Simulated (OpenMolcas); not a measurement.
# CH5BClN (SMILES CNBCl), step by step

Aim: the energy (HF/ANO-R0), then a single-point energy (CASSCF(2,2)/ANO-R1), then the energy along one coordinate (CASPT2(2,2)/ANO-R1), then the energy along one coordinate (SC-NEVPT2(2,2)/ANO-R1), then the energy along one coordinate (MC-PDFT[tPBE](2,2)/ANO-R1) of CH5BClN. 

The results are computed with OpenMolcas 26.06.

## (1) The molecule

CH5BClN: 9 atoms, total charge 0, spin state singlet. As SMILES, `CNBCl`. The shape is that of a PBE0-D4/def2-TZVP optimisation. This is one conformer, not always the lowest.

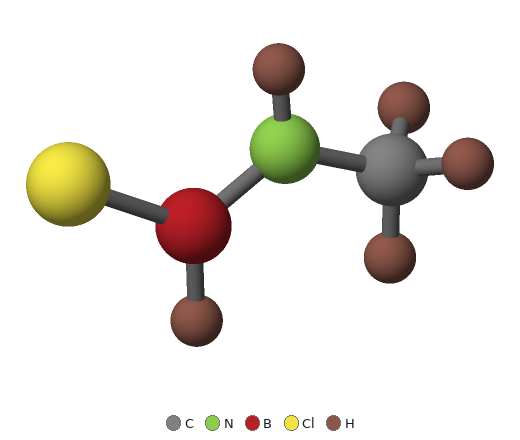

The structure, seen from a chosen angle (carbon grey, nitrogen green, boron red, chlorine yellow, hydrogen brown).

## (2) The energy at HF/ANO-R0 (sfX2C) (run 1)

File mol.xyz:

```xyz
9

C      0.510100     0.482100    -0.973400
N     -0.407900    -0.226000    -0.111700
B     -0.261100    -0.415200     1.248200
Cl    -1.495300    -1.314500     2.144800
H      0.907000    -0.170400    -1.756500
H      0.027900     1.338900    -1.452800
H      1.346700     0.849900    -0.380000
H     -1.220500    -0.605500    -0.573900
H      0.681600     0.014200     1.838200
```

File step1.inp:

```
* CH5BClN Hartree-Fock

&GATEWAY
 Coord
 mol.xyz
 Basis
 ANO-R0
 Group
 NoSym

&SEWARD

&SCF
 PrOrbitals
 0

&LOCALISATION
 Occupied
 Freeze
 Pipek-Mezey

&LOCALISATION
 FileOrb
 $Project.LocOrb
 Virtual
 Pipek-Mezey
```

Started as:

```console
$ export MOLCAS_MEM=1860
$ pymolcas step1.inp > step1.log
```

The log of the run, shortened:

```text
--- Start Module: gateway ---
[...]
--- Stop Module: gateway /rc=_RC_ALL_IS_WELL_ ---
[...]
      Basis functions           29
[...]
       Convergence after  11 Iterations
[...]
::    Total SCF energy                               -580.3940496764
[...]
      Total spin, S                                     0.0000000000
[...]
      Total electronic charge=   40.000000
      Total            charge=   -0.000000
[...]
      Dipole Moment (debye):
      Origin of the operator (angstrom)=   -0.6881   -0.6035    0.9498
                   X= -1.9083E-01               Y=  4.5954E-01               Z= -2.8252E+00           Total=  2.8687E+00
      Quadrupole Moment (debye*angstrom):
[...]
--- Start Module: localisation ---
[...]
--- Stop Module: localisation /rc=_RC_ALL_IS_WELL_ ---
--- Start Module: localisation ---
[...]
--- Stop Module: localisation /rc=_RC_ALL_IS_WELL_ ---
[...]
```

Run time: 5.1 s. Hardware: 1 thread of AMD EPYC 7R43 (Zen 3), shared host; peak memory 0.38 GiB.

## (3) The energy at CASSCF(2,2)/ANO-R1 (sfX2C, RICD fitting) (run 2)

mol.xyz is that of step 2.

File step2.input:

```
&gateway
 coord=mol.xyz
 basis=ANO-R0
 group=NoSym

&seward

&rasscf
 fileorb=$CurrDir/step1.LocOrb
 alter=2
 1 13 20
 1 21 28
 spin=1
 nactel=2 0 0
 inactive=19
 ras2=2
 orblisting=Nothing
>>> COPY $Project.RunFile RUNFIL1
>>> COPY $Project.RasOrb INPORB

&gateway
 coord=mol.xyz
 basis=ANO-R1
 group=NoSym
 ricd

&seward
>>> COPY $Project.RunFile RUNFIL2

&expbas

&rasscf
 fileorb=$Project.ExpOrb
 spin=1
 nactel=2 0 0
 inactive=19
 ras2=2
 orblisting=Nothing
```

Started as:

```console
$ export MOLCAS_MEM=1860
$ pymolcas step2.input > step2.log
```

The log of the run, shortened:

```text
--- Start Module: gateway ---
[...]
      Basis functions           29
[...]
      Number of active orbitals                  2
[...]
      Spin quantum number                      0.0
[...]
      Active orbitals                            2
[...]
      Number of CSFs                             3
[...]
      Number of root(s) required                 1
[...]
      Convergence after 11 iterations
[...]
      printout of CI-coefficients larger than  0.05 for root  1
      energy=    -580.410618
      conf/sym  11     Coeff  Weight
             1  20   0.99524 0.99051
             3  02  -0.09743 0.00949
      Natural orbitals and occupation numbers for root  1
      sym 1:   1.981017   0.018983
      ************************************************************************************************************************
      *                                                    Final results                                                     *
[...]
::    RASSCF root number  1 Total energy:   -580.41061761
[...]
      Basis functions           85
[...]
      Convergence after 13 iterations
[...]
::    RASSCF root number  1 Total energy:   -581.02922498
[...]
      Total electronic charge=   40.000000
      Total            charge=   -0.000000
[...]
```

Wall time 14 s (1 thread of AMD EPYC 7R43 (Zen 3), shared host); peak memory 0.38 GiB.

## (4) The energy along one coordinate at CASPT2(2,2)/ANO-R1 (sfX2C, RICD fitting, ipea shift 0.25 Eh, pt2 variant SS) (run 3)

File step3.inp:

```
* CH5BClN CASPT2
>>> COPY $CurrDir/step2.RasOrb $Project.RasOrb
>>> ForEach K in (1, 2, 3, 4, 5, 6, 7, 8, 9)

&GATEWAY
 Coord
 $CurrDir/point$K.xyz
 Basis
 ANO-R1
 Group
 NoSym
 RICD

&SEWARD

&RASSCF
 FileOrb
 $Project.RasOrb
 Spin
 1
 Nactel
 2 0 0
 Inactive
 19
 Ras2
 2
 OrbListing
 Nothing

&CASPT2
 Imaginary
 0.2
 Frozen
 8
>>> EndDo
```

Started as:

```console
$ export MOLCAS_MEM=1860
$ pymolcas step3.inp > step3.log
```

The log of the run:

```text
--- Start Module: gateway ---

                                              &GATEWAY

                       available to each process: 1.9 GB of memory, 1 thread

++    Symmetry information:
      ---------------------

                    Character Table for C1

                             E
                    a        1  x, y, xy, Rz, z, xz, Ry, yz, Rx, I
--

++    Basis set information:
      ----------------------

      Basis set label: C.ANO-R...3S2P1D.

      Electronic valence basis set:
      ------------------
      Associated Effective Charge   6.000000 au
      Associated Actual Charge      6.000000 au
      Nuclear Model: Finite nucleus - Gaussian distribution
        Gaussian exponent, Xi/bohr**(-2):  6.80775E+08

      Shell  nPrim  nBasis  Cartesian Spherical Contaminant
         s      12       3        X
         p       7       2        X
         d       3       1                 X

      Basis set label: N.ANO-R...3S2P1D.

      Electronic valence basis set:
      ------------------
      Associated Effective Charge   7.000000 au
      Associated Actual Charge      7.000000 au
      Nuclear Model: Finite nucleus - Gaussian distribution
        Gaussian exponent, Xi/bohr**(-2):  6.28656E+08

      Shell  nPrim  nBasis  Cartesian Spherical Contaminant
         s      13       3        X
         p       8       2        X
         d       4       1                 X

      Basis set label: B.ANO-R...3S2P1D.

      Electronic valence basis set:
      ------------------
      Associated Effective Charge   5.000000 au
      Associated Actual Charge      5.000000 au
      Nuclear Model: Finite nucleus - Gaussian distribution
        Gaussian exponent, Xi/bohr**(-2):  7.11787E+08

      Shell  nPrim  nBasis  Cartesian Spherical Contaminant
         s      12       3        X
         p       7       2        X
         d       3       1                 X

      Basis set label: CL.ANO-R...4S3P1D.

      Electronic valence basis set:
      ------------------
      Associated Effective Charge  17.000000 au
      Associated Actual Charge     17.000000 au
      Nuclear Model: Finite nucleus - Gaussian distribution
        Gaussian exponent, Xi/bohr**(-2):  3.84638E+08

      Shell  nPrim  nBasis  Cartesian Spherical Contaminant
         s      17       4        X
         p      11       3        X
         d       7       1                 X

      Basis set label: H.ANO-R...2S1P.

      Electronic valence basis set:
      ------------------
      Associated Effective Charge   1.000000 au
      Associated Actual Charge      1.000000 au
      Nuclear Model: Finite nucleus - Gaussian distribution
        Gaussian exponent, Xi/bohr**(-2):  2.12482E+09

      Shell  nPrim  nBasis  Cartesian Spherical Contaminant
         s       7       2        X
         p       4       1        X
--

++    Molecular structure info:
      -------------------------

                    ************************************************
                    **** Cartesian Coordinates / bohr, angstrom ****
                    ************************************************

     Center  Label                x              y              z                     x              y              z
        1      C1               0.790384       0.777157      -1.676539              0.418253       0.411254      -0.887186
        2      N2              -0.770819      -0.427078      -0.211082             -0.407900      -0.226000      -0.111700
        3      B3              -0.493407      -0.784614       2.358756             -0.261100      -0.415200       1.248200
[... 5 lines of this table left out ...]
        9      H9               1.288037       0.026834       3.473695              0.681600       0.014200       1.838200

                    ***************************************
                    *    InterNuclear Distances / bohr    *
                    ***************************************

               1 C1            2 N2            3 B3            4 CL4           5 H5            6 H6
    1 C1       0.000000
    2 N2       2.456644        0.000000
    3 B3       4.513408        2.609379        0.000000
    4 CL4      7.519318        5.161085        3.346407        0.000000
[... 4 lines of this table left out ...]
    9 H9       5.228341        4.245292        2.252794        4.854184        6.652417        6.654048

               7 H7            8 H8            9 H9
    7 H7       0.000000
    8 H8       5.385828        0.000000
    9 H9       4.415245        5.921884        0.000000

                    *******************************************
                    *    InterNuclear Distances / angstrom    *
                    *******************************************

               1 C1            2 N2            3 B3            4 CL4           5 H5            6 H6
    1 C1       0.000000
    2 N2       1.300000        0.000000
    3 B3       2.388393        1.380824        0.000000
    4 CL4      3.979052        2.731129        1.770842        0.000000
[... 4 lines of this table left out ...]
    9 H9       2.766719        2.246512        1.192127        2.568724        3.520307        3.521171

               7 H7            8 H8            9 H9
    7 H7       0.000000
    8 H8       2.850057        0.000000
    9 H9       2.336447        3.133726        0.000000

[... 163 lines left out ...]
      Convergence after 10 iterations
[... 12 lines left out ...]
      conf/sym  11     Coeff  Weight
[... 14 lines left out ...]
      RASSCF energy for state  1                   -581.00585818
[... 42 lines left out ...]
      Dipole Moment (debye):
[... 109 lines left out ...]
      Imaginary shift                            0.20
[... 51 lines left out ...]
      Total energy:            -581.5389356731
[... 321 lines left out ...]
                                         RASSCF iterations: Energy and convergence statistics
[... 21 lines left out ...]
      energy=    -581.029239
[... 11 lines left out ...]
++    Final optimization conditions:
[... 17 lines left out ...]
      Von Neumann Entropy (Root   1) =  0.06940
[... 96 lines left out ...]
 ###    WARNING: User changed nr of frozen orbitals.                         ###
[... 89 lines left out ...]
      Reference energy:        -581.0292390324
[... 249 lines left out ...]
      Nuclear repulsion energy =  136.62636484
[... 89 lines left out ...]
      printout of CI-coefficients larger than  0.05 for root  1
[... 9 lines left out ...]
      *                                                    Final results                                                     *
[... 19 lines left out ...]
::    RASSCF root number  1 Total energy:   -581.02232555
[... 85 lines left out ...]
      Spin density orbitals for root   1 are written to the SPDORB.1 file
[... 98 lines left out ...]
  FINAL CASPT2 RESULT:
[... 28 lines left out ...]
::    CASPT2 Root  1     Total energy:   -581.54980897
[... 308 lines left out ...]
      Note: transformation to natural orbitals
[... 8 lines left out ...]
      Natural orbitals and occupation numbers for root  1
[... 20 lines left out ...]
      Final state energy(ies):
[... 87 lines left out ...]
      Natural orbitals for root   1 are written to the RASORB.1 file
[... 72 lines left out ...]
 Compute H0 matrices for state    1
[... 34 lines left out ...]
      Reference weight:           0.84101
[... 320 lines left out ...]
      Convergence after 10 iterations
[... 12 lines left out ...]
      conf/sym  11     Coeff  Weight
[... 14 lines left out ...]
      RASSCF energy for state  1                   -580.94201219
[... 42 lines left out ...]
      Dipole Moment (debye):
[... 109 lines left out ...]
      Imaginary shift                            0.20
[... 49 lines left out ...]
      Total energy:            -581.4633158476
[... 315 lines left out ...]
                                         RASSCF iterations: Energy and convergence statistics
[... 21 lines left out ...]
      energy=    -580.896629
[... 11 lines left out ...]
++    Final optimization conditions:
[... 17 lines left out ...]
      Von Neumann Entropy (Root   1) =  0.57236
[... 96 lines left out ...]
 ###    WARNING: User changed nr of frozen orbitals.                         ###
[... 87 lines left out ...]
      Reference energy:        -580.8966289064
[... 251 lines left out ...]
      Nuclear repulsion energy =  120.78156571
[... 89 lines left out ...]
      printout of CI-coefficients larger than  0.05 for root  1
[... 9 lines left out ...]
      *                                                    Final results                                                     *
[... 19 lines left out ...]
::    RASSCF root number  1 Total energy:   -580.86963558
[... 84 lines left out ...]
      Spin density orbitals for root   1 are written to the SPDORB.1 file
[... 96 lines left out ...]
  FINAL CASPT2 RESULT:
[... 29 lines left out ...]
::    CASPT2 Root  1     Total energy:   -581.38028977
[... 308 lines left out ...]
      Note: transformation to natural orbitals
[... 8 lines left out ...]
      Natural orbitals and occupation numbers for root  1
[... 20 lines left out ...]
      Final state energy(ies):
[... 86 lines left out ...]
      Natural orbitals for root   1 are written to the RASORB.1 file
[... 72 lines left out ...]
 Compute H0 matrices for state    1
[... 32 lines left out ...]
      Reference weight:           0.84248
[... 323 lines left out ...]
      Convergence after  8 iterations
[... 12 lines left out ...]
      conf/sym  11     Coeff  Weight
[... 14 lines left out ...]
      RASSCF energy for state  1                   -580.85731728
[... 42 lines left out ...]
      Dipole Moment (debye):
[... 26 lines left out ...]
      Total       -0.7321  -0.3328  -0.0725  -0.0942   0.2431   0.2432   0.2466   0.3692   0.1296
--

      Natural Bond Order analysis for root number:  1

++    Natural Bond Order analysis
      ---------------------------
      Based on LoProp computed density
      -------------------------------------------------------------------------------------
      Atom A       Atom B       Bond Order
        B3           H9             0.836
      -------------------------------------------------------------------------------------
      NBO located      1.672 electrons involved in    1 bonds.
      NBO located      0.997 non-bonded electrons on atom C1
      NBO located      0.997 non-bonded electrons on atom N2
      NBO located      0.987 non-bonded electrons on atom B3
      NBO located      0.999 non-bonded electrons on atom CL4
      NBO located      1.000 non-bonded electrons on atom CL4
      NBO located      1.000 non-bonded electrons on atom CL4
      NBO located      1.000 non-bonded electrons on atom CL4
      NBO located      1.000 non-bonded electrons on atom CL4
      The remaining   13.164 electrons are to be considered as diffuse
--

--

      Average orbitals are written to the RASORB file
      Natural orbitals for root   1 are written to the RASORB.1 file
      Spin density orbitals for root   1 are written to the SPDORB.1 file

--- Stop Module: rasscf /rc=_RC_ALL_IS_WELL_ ---
--- Module rasscf spent 2 seconds ---

--- Start Module: caspt2 ---

                                              &CASPT2

                       available to each process: 1.9 GB of memory, 1 thread

 ###############################################################################
 ###    WARNING: User changed nr of frozen orbitals.                         ###
 ###############################################################################

++    Wave function specifications:
      -----------------------------

      Number of closed shell electrons          22
      Number of electrons in active shells       2
      Max number of holes in RAS1 space          0
      Max number of electrons in RAS3 space      0
      Number of inactive orbitals               11
      Number of active orbitals                  2
      Number of secondary orbitals              64
      Spin quantum number                      0.0
      State symmetry                             1
      Number of CSFs                             3
      Number of CASSCF root(s) available         1
      CASPT2 state passed to geometry opt.       1
      A file JOBMIX will be created
      This is a CASSCF or RASSCF reference function
--

++    Orbital specifications:
      -----------------------

      Symmetry species                           1
                                                 a
      Frozen orbitals                            8
      Inactive orbitals                         11
      Active orbitals                            2
      Secondary orbitals                        64
      Deleted orbitals                           0
      Number of basis functions                 85
--

++    CASPT2 specifications:
      ----------------------

      Type of calculation                        SS-CASPT2
      Fock operator                              state-specific
      IPEA shift                                 0.25
      Real shift                                 0.00
      Imaginary shift                            0.20
      The input orbitals will be transformed to quasi-canonical
--

--------------------------------------------------------------------------------
 Estimated memory requirements:
  POLY3 :                   250070
  RHS:                      548276
  SIGMA :                   524560
  PRPCTL:                        0
 Available workspace:    232485612

++ CASPT2 computation for group   1

********************************************************************************
 Multi-State initialization phase begins for group   1
--------------------------------------------------------------------------------
********************************************************************************
 Compute H0 matrices for state    1
--------------------------------------------------------------------------------
--------------------------------------------------------------------------------
 H0 matrices have been computed.

********************************************************************************
  CASPT2 EQUATION SOLUTION
--------------------------------------------------------------------------------

  Total nr of CASPT2 parameters:
   Before reduction:      368501
   After  reduction:      358872

 Variance of |WF0>:       1.5319982543

 The contributions to the second order correlation energy in atomic units.
-----------------------------------------------------------------------------------------------------------------------------
  IT.      VJTU        VJTI        ATVX        AIVX        VJAI        BVAT        BJAT        BJAI        TOTAL       RNORM
-----------------------------------------------------------------------------------------------------------------------------
   1     0.000000   -0.000011    0.000000   -0.011922   -0.019150   -0.000024   -0.069344   -0.400259   -0.500710    0.002090
   2     0.000000   -0.000011    0.000000   -0.012010   -0.019161   -0.000024   -0.069416   -0.400291   -0.500913    0.000272
   3     0.000000   -0.000011    0.000000   -0.012013   -0.019160   -0.000024   -0.069416   -0.400288   -0.500912    0.000041
   4     0.000000   -0.000011    0.000000   -0.012012   -0.019159   -0.000024   -0.069414   -0.400287   -0.500908    0.000004
-----------------------------------------------------------------------------------------------------------------------------

  FINAL CASPT2 RESULT:

      Reference energy:        -580.8573172814
      E2 (Non-variational):      -0.5009076413
      Shift correction:          -0.0031118588
      E2 (Variational):          -0.5040195001
      Total energy:            -581.3613367815
      Residual norm:              0.0000005252
      Reference weight:           0.84339

      Contributions to the CASPT2 correlation energy
      Active & Virtual Only:         -0.0000237699
      One Inactive Excited:          -0.0814264865
      Two Inactive Excited:          -0.4194573849

++ Denominators, etc.
--------------------------------------------------------------------------------------------------------------
 Report on small energy denominators, large coefficients, and large energy contributions.
CASE  SYMM ACTIVE-MIX  NON-ACTIVE INDICES          DENOMINATOR     RHS VALUE       COEFFICIENT     CONTRIBUTION
VJTU     1  Mu1.0001  In1.018                       0.28751636      0.00000033      0.00186778      0.00000000
VJTU     1  Mu1.0001  In1.019                       0.27505836      0.00000078     -0.00000206     -0.00000000
AIVX     1  Mu1.0003  In1.011 Se1.039               1.75075617     -0.05323830      0.03001481     -0.00159794
[... 6 lines of this table left out ...]
BJAIM    1  Se1.041 In1.018 Se1.041 In1.019         2.31676055      0.06586121     -0.02822541     -0.00185896
--

   (Skipping property calculation,
    use PROP keyword to activate)
--

  Total CASPT2 energies:
::    CASPT2 Root  1     Total energy:   -581.36133678

  A NEW JOBIPH FILE NAMED 'JOBMIX' IS PREPARED.
********************************************************************************
--- Stop Module: caspt2 /rc=_RC_ALL_IS_WELL_ ---
--- Module caspt2 spent 1 second ---

>>> END FOREACH

.##################.
.# Happy landing! #.
.##################.

    Timing: Wall=81.15 User=71.72 System=7.82
```

It took 82 s on 1 thread of AMD EPYC 7R43 (Zen 3), shared host; peak memory 0.087 GiB.

The scan, from its lowest point:

```tsv
N2–C1 (Å)	energy (kJ/mol)
1.300	53.3
1.445	0.0
1.589	24.7
1.806	116.5
2.095	251.8
2.456	382.5
2.889	469.8
3.467	509.0
4.334	519.6
```

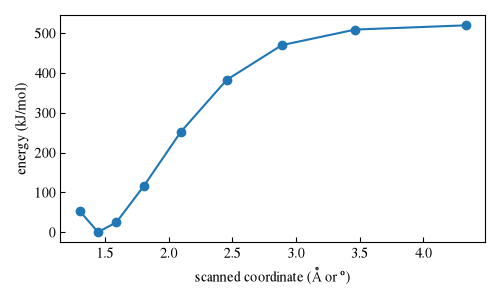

Energy along the scan.

(Part 1 of 3 ends here.)
